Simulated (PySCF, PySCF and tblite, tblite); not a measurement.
# Pt(allyl)2 (C₆H₁₀Pt): a path driven as spin, and NMR exchange, part 2 of 2

PySCF and tblite. Atoms count from 0. The steps go on from the part before.

## 7. Shieldings, saddle of leg 1: PBE0/def2-TZVP+pcSseg-1

Job settings and geometry (Å):

```
{"job": {"kind": "nmr", "xc": "PBE0", "basis": {"default": "pcSseg-1", "Pt": "def2-TZVP"}, "pop": false}, "charge": 0, "multiplicity": 1}
Pt     0.610190     0.610850    -0.385683
C     -0.864586    -1.065853     2.801503
C     -0.380974     0.043986     2.247359
C      0.899193     0.136066     1.533431
H     -0.313135    -1.990706     2.773614
H     -1.825673    -1.092139     3.285239
H     -0.966051     0.957772     2.313373
H      1.576400    -0.679828     1.793539
H      1.398669     1.120761     1.726493
C     -0.084588    -0.843955    -1.623291
C      0.412204     0.204688    -2.513266
C     -0.147764     1.450157    -2.493223
H     -1.167585    -0.922914    -1.500892
H      0.428450    -1.803335    -1.666405
H      1.314824     0.021614    -3.089527
H     -1.150501     1.604898    -2.108218
H      0.260926     2.247938    -3.094045
```

Log:

```text
coarse grid: 64736 points
cycle   1  E = -352.7890803747  dE = -1.409e+01  |g| = 1.801e+00  |ddm| = 8.845e+00
cycle   2  E = -335.1318382055  dE =  1.766e+01  |g| = 5.739e+00  |ddm| = 2.223e+01
cycle   3  E = -353.0252902068  dE = -1.789e+01  |g| = 1.288e+00  |ddm| = 2.216e+01
cycle   4  E = -353.4901211644  dE = -4.648e-01  |g| = 6.987e-01  |ddm| = 1.865e+00
cycle   5  E = -353.5709077978  dE = -8.079e-02  |g| = 4.815e-01  |ddm| = 1.031e+00
cycle   6  E = -353.6217971753  dE = -5.089e-02  |g| = 1.423e-01  |ddm| = 5.117e-01
cycle   7  E = -353.6264510575  dE = -4.654e-03  |g| = 4.965e-02  |ddm| = 1.679e-01
cycle   8  E = -353.6269314468  dE = -4.804e-04  |g| = 2.545e-02  |ddm| = 5.613e-02
cycle   9  E = -353.6270626641  dE = -1.312e-04  |g| = 9.196e-03  |ddm| = 2.451e-02
cycle  10  E = -353.6270803231  dE = -1.766e-05  |g| = 4.083e-03  |ddm| = 1.061e-02
cycle  11  E = -353.6270842645  dE = -3.941e-06  |g| = 7.644e-04  |ddm| = 4.758e-03
final grid: 136560 points
cycle  12  E = -353.6271317355  dE =  1.570e-07  |g| = 1.188e-03  |ddm| = 2.388e-03
cycle  13  E = -353.6271306289  dE =  1.107e-06  |g| = 2.517e-03  |ddm| = 3.201e-03
cycle  14  E = -353.6271320457  dE = -1.417e-06  |g| = 3.978e-04  |ddm| = 2.293e-03
cycle  15  E = -353.6271320774  dE = -3.167e-08  |g| = 7.365e-05  |ddm| = 4.012e-04
cycle  16  E = -353.6271320785  dE = -1.110e-09  |g| = 8.041e-06  |ddm| = 6.485e-05
cycle  17  E = -353.6271320785  dE = -2.069e-11  |g| = 4.329e-06  |ddm| = 1.368e-05
converged SCF energy = -353.6271320785

GIAO shielding tensors (ppm)
atom      isotropic    diamagn.    paramagn.     s11        s22        s33       span
  0 Pt         nan         nan         nan        nan        nan        nan        nan
  1 C       72.789     253.630    -180.841    -32.128     92.608    157.887    190.015
  2 C       38.976     255.025    -216.049    -92.128     47.575    161.479    253.607
  3 C      117.908     249.728    -131.820     80.186    115.952    157.587     77.401
  4 H       26.656      32.070      -5.414     23.035     25.623     31.309      8.275
  5 H       26.720      29.449      -2.730     23.582     25.661     30.917      7.335
  6 H       24.597      31.679      -7.082     21.214     23.444     29.133      7.919
  7 H       27.498      31.701      -4.203     23.692     25.636     33.166      9.475
  8 H       30.189      30.075       0.114     24.061     29.502     37.005     12.944
  9 C      141.483     251.602    -110.120    114.093    132.449    177.906     63.813
 10 C       81.582     259.801    -178.219     -2.575     74.266    173.054    175.629
 11 C       95.460     256.179    -160.719     16.030     98.769    171.582    155.552
 12 H       28.889      32.158      -3.269     22.907     25.359     38.401     15.494
 13 H       28.378      31.729      -3.351     24.350     25.237     35.547     11.197
 14 H       26.512      30.976      -4.464     22.312     24.736     32.488     10.176
 15 H       27.313      32.024      -4.711     21.511     24.093     36.336     14.825
 16 H       27.259      29.268      -2.009     23.775     25.143     32.857      9.082
```

It took 41 s on 1 thread of Arm Neoverse V1, shared host; peak memory 0.91 GiB.

In short: HOMO -5.82 eV, LUMO -2.06 eV; dipole 2.50 D.

The fields below are evaluated on a grid from the run's orbitals.

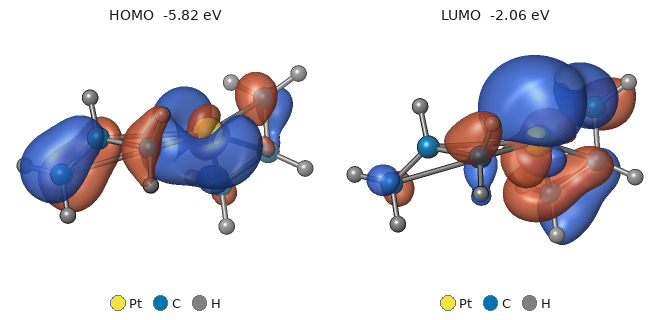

Frontier orbitals at PBE0/def2-TZVP+pcSseg-1; each surface holds 70 % of the orbital's density, blue and red mark the sign.

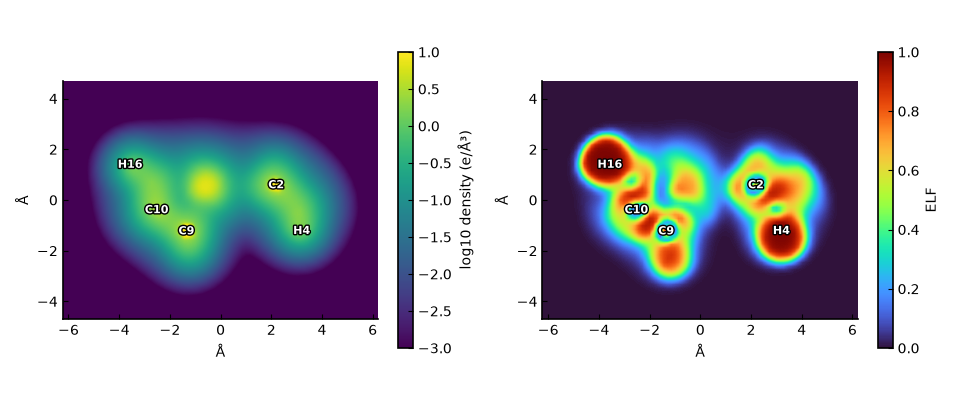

Density (left) and ELF (right) in a plane through or near 5 of the atoms.

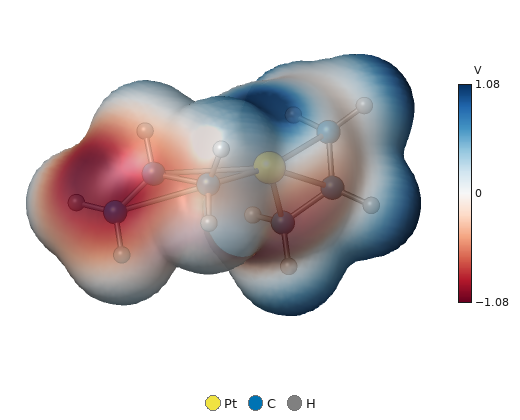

The potential that a unit positive charge feels on the 0.002 e/bohr³ surface, from -1.08 V near C1 to 1.07 V near H8.

## 8. Shieldings, end: PBE0/def2-TZVP+pcSseg-1

Job settings and geometry (Å):

```
{"job": {"kind": "nmr", "xc": "PBE0", "basis": {"default": "pcSseg-1", "Pt": "def2-TZVP"}, "pop": false}, "charge": 0, "multiplicity": 1}
Pt     0.468246     0.348297    -0.478515
C     -0.627211    -1.064593     3.316964
C     -0.547497    -0.193820     2.309779
C      0.596039    -0.082295     1.423816
H      0.191576    -1.723582     3.554679
H     -1.516462    -1.167498     3.913736
H     -1.399746     0.445934     2.098364
H      1.505228    -0.530554     1.837397
H      0.799980     1.050650     1.099212
C     -0.272085    -0.787214    -2.043188
C      0.510839     0.292514    -2.586351
C      0.154895     1.601453    -2.302393
H     -1.358475    -0.673743    -2.032488
H      0.064585    -1.797822    -2.254464
H      1.463371     0.076168    -3.066086
H     -0.888242     1.857665    -2.127556
H      0.775549     2.412674    -2.656641
```

Log:

```text
coarse grid: 64736 points
cycle   1  E = -352.6832263343  dE = -1.407e+01  |g| = 1.871e+00  |ddm| = 9.259e+00
cycle   2  E = -331.2684766600  dE =  2.141e+01  |g| = 6.218e+00  |ddm| = 2.873e+01
cycle   3  E = -353.2369264011  dE = -2.197e+01  |g| = 9.919e-01  |ddm| = 2.864e+01
cycle   4  E = -353.4595155415  dE = -2.226e-01  |g| = 7.704e-01  |ddm| = 1.971e+00
cycle   5  E = -353.5794177964  dE = -1.199e-01  |g| = 4.260e-01  |ddm| = 9.396e-01
cycle   6  E = -353.6153700741  dE = -3.595e-02  |g| = 1.414e-01  |ddm| = 4.205e-01
cycle   7  E = -353.6208025196  dE = -5.432e-03  |g| = 5.009e-02  |ddm| = 1.931e-01
cycle   8  E = -353.6212041162  dE = -4.016e-04  |g| = 2.711e-02  |ddm| = 6.172e-02
cycle   9  E = -353.6213710337  dE = -1.669e-04  |g| = 6.245e-03  |ddm| = 2.615e-02
cycle  10  E = -353.6213793787  dE = -8.345e-06  |g| = 1.972e-03  |ddm| = 6.942e-03
final grid: 136560 points
cycle  11  E = -353.6213906649  dE =  6.621e-07  |g| = 2.721e-03  |ddm| = 4.818e-03
cycle  12  E = -353.6213886455  dE =  2.019e-06  |g| = 4.098e-03  |ddm| = 6.329e-03
cycle  13  E = -353.6213921793  dE = -3.534e-06  |g| = 4.043e-04  |ddm| = 3.785e-03
cycle  14  E = -353.6213922165  dE = -3.712e-08  |g| = 8.621e-05  |ddm| = 4.174e-04
cycle  15  E = -353.6213922179  dE = -1.445e-09  |g| = 2.791e-05  |ddm| = 8.793e-05
cycle  16  E = -353.6213922181  dE = -1.705e-10  |g| = 8.002e-06  |ddm| = 3.136e-05
converged SCF energy = -353.6213922181

GIAO shielding tensors (ppm)
atom      isotropic    diamagn.    paramagn.     s11        s22        s33       span
  0 Pt         nan         nan         nan        nan        nan        nan        nan
  1 C       72.779     252.849    -180.070    -23.542     82.107    159.773    183.315
  2 C       35.611     253.636    -218.026    -90.242     42.497    154.578    244.820
  3 C       38.354     254.108    -215.754   -102.748     82.025    135.786    238.534
  4 H       26.621      30.913      -4.292     23.542     25.379     30.942      7.399
  5 H       26.660      28.570      -1.910     23.985     25.487     30.507      6.521
  6 H       24.223      32.212      -7.989     20.053     22.053     30.562     10.509
  7 H       23.575      32.398      -8.822     17.716     21.982     31.027     13.311
  8 H       34.562      33.802       0.759     25.840     34.931     42.914     17.074
  9 C      132.929     252.447    -119.518     96.768    127.506    174.513     77.745
 10 C       88.669     259.737    -171.068     23.721     71.338    170.948    147.227
 11 C      113.955     255.519    -141.564     52.958    115.315    173.592    120.634
 12 H       28.563      31.756      -3.193     21.920     24.466     39.302     17.382
 13 H       27.944      31.352      -3.409     23.489     24.868     35.473     11.984
 14 H       27.081      31.272      -4.191     22.250     23.998     34.994     12.744
 15 H       28.414      31.940      -3.526     21.593     24.355     39.294     17.701
 16 H       27.582      30.028      -2.446     23.297     25.132     34.317     11.020
```

Run time: 32 s. Hardware: 1 thread of Arm Neoverse V1, shared host; peak memory 0.91 GiB.

In short: HOMO -6.00 eV, LUMO -1.80 eV; dipole 1.29 D.

## 9. Kinetics and line shapes

Job settings and geometry (Å):

```
{"job": {"charge": 0, "mult": 1, "kind": "path", "smiles": "[CH2]1=[CH]2[CH2-]->[Pt+2]<-1<-234<-[CH2]=[CH]->3[CH2-]->4", "motion": "spin", "what": "turn of an eta-3 ligand about the metal axis", "atoms": [0, 1, 2, 3], "drives": [{"terms": [["t", [9, [9, 10, 11], [1, 2, 3], 1], 1.0]], "by": 180, "n": 12}], "study": "path", "level": {"kind": "nmr", "xc": "PBE0", "basis": {"default": "pcSseg-1", "Pt": "def2-TZVP"}}, "fields": [200, 600, 700], "first": 2, "seed": 25}, "charge": 0, "multiplicity": 1}
Pt     0.064796     0.129177     0.000160
C     -1.193454     0.417770     1.706517
C      0.175994     0.428387     2.064922
C      1.001975    -0.676635     1.746715
H     -1.738656    -0.527123     1.756696
H     -1.791765     1.286032     1.951160
H      0.631491     1.355324     2.416490
H      0.575147    -1.680065     1.801814
H      2.047988    -0.626824     2.020581
C      1.055478    -0.690225    -1.710240
C      0.246763     0.417532    -2.061068
C     -1.134113     0.416048    -1.748473
H      0.624294    -1.691551    -1.772917
H      2.110223    -0.648727    -1.949880
H      0.718711     1.340553    -2.401181
H     -1.683808    -0.524955    -1.815350
H     -1.718071     1.287330    -2.015855
```

Log:

```text
stationary points (kcal/mol above the start)
  n  kind          group   xTB      DFT    lowest mode
  0  minimum      C2v      0.00     0.00     118.8
  1  saddle       C1      27.56    30.09     -42.4
  2  minimum      C1      26.50    33.95      53.8

GFN2-xTB energies: T/K, barrier G, reaction G (kcal/mol), k forward, k back (1/s)
 150.00    26.14    24.62   1.04e-25   1.95e+10
 200.00    25.97    24.47    6.9e-16   9.48e+10
 250.00    25.82    24.32   5.53e-10    2.5e+11
 298.15    25.70    24.17   3.62e-06   4.71e+11
 350.00    25.58    24.02    0.00311   7.72e+11
 400.00    25.48    23.88      0.397    1.1e+12
 500.00    25.35    23.61        348   1.82e+12

PBE0/pcSseg-1 Pt:def2-TZVP + D3(BJ) energies: T/K, barrier G, reaction G (kcal/mol), k forward, k back (1/s)
 150.00    28.66    32.08   2.17e-29   3.02e+17
 200.00    28.50    31.93    1.2e-18   2.34e+16
 250.00    28.35    31.78   3.43e-12   5.15e+15
 298.15    28.22    31.63   5.11e-08   1.95e+15
 350.00    28.10    31.48   8.24e-05   9.32e+14
 400.00    28.01    31.34     0.0166   5.48e+14
 500.00    27.87    31.07       27.4   2.62e+14
```

Barriers by level (kcal/mol; entropies in cal/(mol K)). Zero-point and thermal terms come from xTB in every row. ΔG‡ leaves symmetry out; the rate counts equivalent paths (a factor of 4); effective ΔG‡, where given, is the barrier that would give that rate by Eyring's equation alone:

| level | ΔE‡ | with zero-point | ΔH‡ | ΔS‡ | ΔG‡ (298 K) | ΔE of reaction | k at 298 K (1/s) | effective ΔG‡ |
| --- | --- | --- | --- | --- | --- | --- | --- | --- |
| GFN2-xTB | 27.56 | 26.56 | 26.85 | 3.9 | 25.70 | 26.49 | 3.6e-06 | 24.88 |
| PBE0/pcSseg-1 Pt:def2-TZVP + D3(BJ) | 30.09 | 29.08 | 29.38 | 3.9 | 28.22 | 33.95 | – | – |

Where the barrier is not positive, the rates in the log have no meaning.

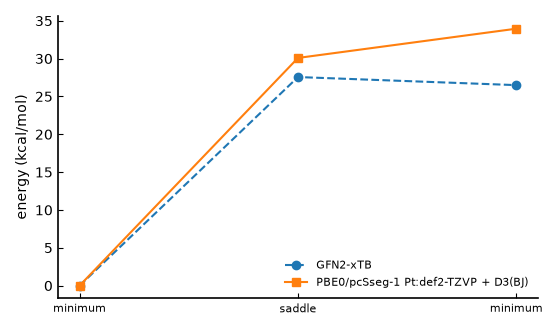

The xTB stationary points, at both levels.

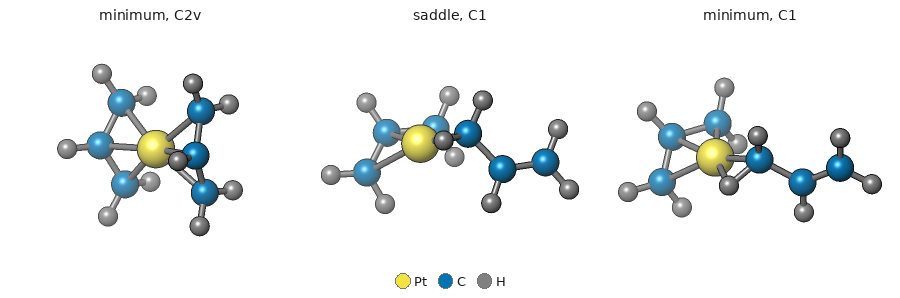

The stationary points in order.

## 10. What came out

What follows sums up all 2 parts.

| quantity | value |
| --- | --- |
| barrier (GFN2-xTB) | ΔE‡ 27.6 kcal/mol |
| xTB's saddle at PBE0/pcSseg-1 Pt:def2-TZVP + D3(BJ) | 30.1 kcal/mol from the start, 29.1 with zero-point energy |

What this shows: On the xTB geometries PBE0/pcSseg-1 Pt:def2-TZVP + D3(BJ) finds no proper saddle: the saddle lies below the end, so these points are not stationary on its surface. No rate or coalescence follows from it. Bonds changed along the way.
